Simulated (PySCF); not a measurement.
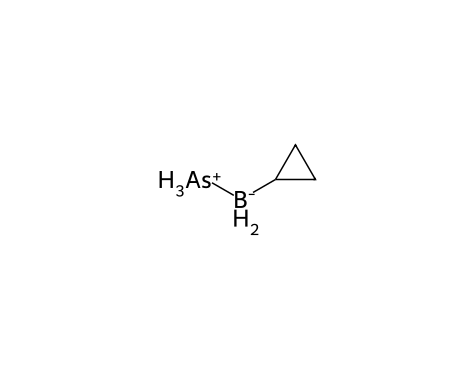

The picture comes from a calculation with PySCF.

Skeletal drawing of a molecule.

Transcribe the drawing into SMILES.

Answer. [AsH3+][BH2-]C1CC1

What is the molecular formula?

Answer. C3H10AsB.

An optimisation with PBE0-D3(BJ)/def2-SVP gave a structure of which point group?

Answer. C1. Other conformers may differ.

The PBE0-D3(BJ)/def2-SVP geometry optimisation behind this (15 atoms in its input) needed 70 s of wall time on one thread (processor not recorded).
